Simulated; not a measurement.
## Electronic structure of CClFI (charge +1) in real space

Input

```
crystal:
  periodic: [false, false, false]
  atoms:
    - {symbol: F, position_ang: [0.797561, -0.317610, 0.591065]}
    - {symbol: C, position_ang: [0.761729, 0.787699, 0.020548]}
    - {symbol: Cl, position_ang: [-0.844748, -1.885520, 0.481826]}
    - {symbol: I, position_ang: [-0.706126, 1.422630, -1.092472]}
basis:
  gaussian: {orbitals: def2-TZVPP}
total_charge: 1
hamiltonian: {xc: pbe0, dispersion: d4}
output: {orbitals: {seedname: orbitals}}
```

Run with:

```sh
dft run in.yaml --threads 2 --pin off --events-out ev --progress --plain --max-ram 4352MiB
```

Geometry: PBE0-D4/def2-TZVP; core potentials replace the inner electrons of I; at this geometry the atoms fall into two loosely joined parts.

Method: RKS PBE0-D4/def2-TZVPP.

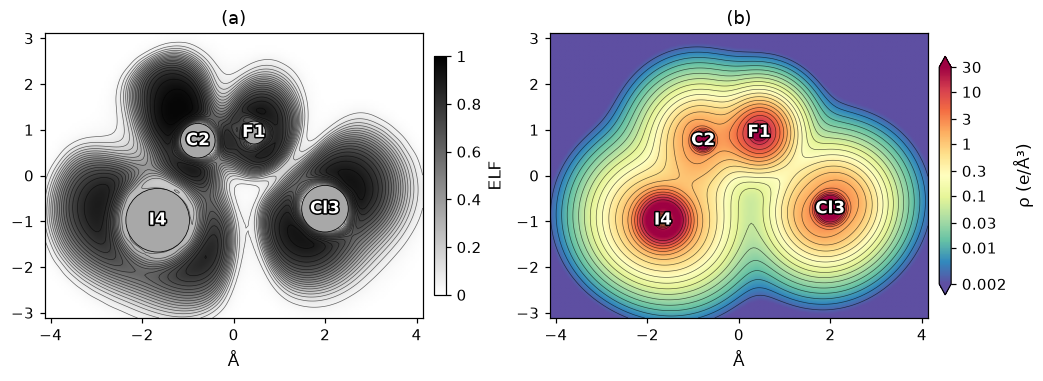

Figure 1. (a) electron localisation function; (b) electron density on the molecular plane. Grey discs cover the atomic cores in the ELF map.

> Interpret the plot.

- The plane passes through F, C, Cl and I nuclei.
- Cl3···F1 (2.27 Å): the density falls to about 0.33 e/Å³ on the way; the ELF dips to about 0.15 between them.
- C–F (1.24 Å): ρ is about 3 e/Å³ halfway; the ELF peaks at about 0.85 between the atoms: a polar covalent bond.
- C–I (1.95 Å): ρ is about 1.1 e/Å³ halfway; the ELF peaks at about 0.90 between the atoms; localised, covalent bonding.
- The ELF also peaks beside I4, F1 and C2, away from the bonds: lone-pair regions.

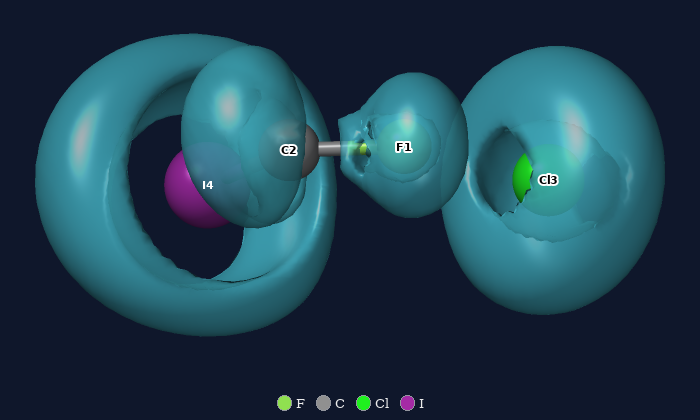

Figure 2. Isosurface of the ELF at 0.75 (cyan), seen from one side. Core shells and regions of very low density are left out.

> Describe the localisation domains.

At this value the surface marks out one region on F in which the atom's valence shell and bonds are merged, one ring or bowl of non-bonding electrons around I, one lobe on C, pointing away from the bonds (lone pairs) and one region wrapped around Cl (its valence shell).

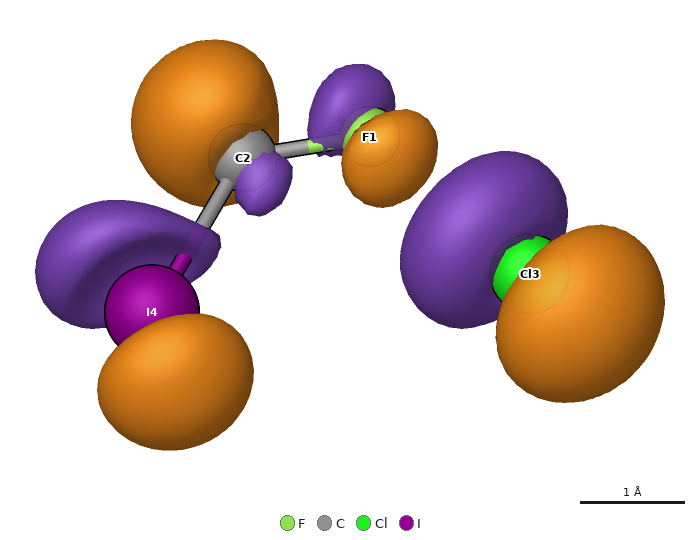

Figure 3. One frontier orbital at ±0.15 Å⁻³ᐟ² (orange and purple are the two phases), seen at a tilt.

> Which orbital is it: HOMO or LUMO?

The LUMO, at −11.78 eV. Its weight (Hirshfeld) is mainly on Cl3 (about 45 %), I4 (about 20 %), C2 (about 20 %) and F1 (about 10 %); it is symmetric in the molecular plane (an in-plane orbital: σ, lone-pair or in-plane π type).

The PBE0-D4/def2-TZVPP run behind this (4 atoms in its input) needed 3.1 s on 2 threads of Arm Neoverse V1. The host was shared, and the program was a development build.
